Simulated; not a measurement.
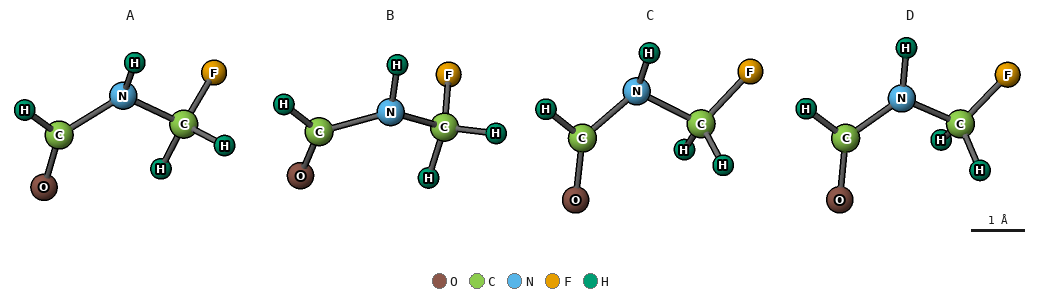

4 geometries from one relaxation of C2H4FNO, in shuffled order. The picture is a ball-and-stick view, seen at a tilt.

The run prepares the start of a later molecular dynamics calculation, from a guessed geometry.

Theory: UKS B3LYP/STO-3G. (collinear spin; force threshold 0.02 eV/Å; at most 40 steps)

Order the frames from highest to lowest energy.

Answer. D, C, A, B. They are steps 0, 10, 15, 28, at +19.7 kcal/mol, +3.66 kcal/mol, +1.51 kcal/mol relative to the last. The atom that moves furthest after the best rigid fit is the F atom (1.05 Å). By element the largest moves are F 1.05 Å, H 0.99 Å, O 0.93 Å, N 0.52 Å, C 0.24 Å. Among the contacts that change: C–N 1.399 → 1.497 Å, C–N 1.362 → 1.447 Å, C–F 1.325 → 1.409 Å, C–H 1.089 → 1.121 Å. Bond angles that change, for instance: C–N–H 120.3° → 115.3°, C–N–C 123.9° → 119.0°, F–C–H 114.4° → 109.9°. Over 24 accepted moves (28 points after the start) the energy falls by 19.7 kcal/mol. The largest force component goes from 4.1 to 0.015 eV/Å. The line search rejected the trial steps at points 2, 17, 22, 26 of the run, counted from 0. Cost: 68 s on 1 thread of AMD EPYC 7R43 64-Core Processor (Zen 3) (shared host), peak memory 0.18 GiB.

Limits of the set-up: STO-3G is a minimal basis, so the numbers are rough.
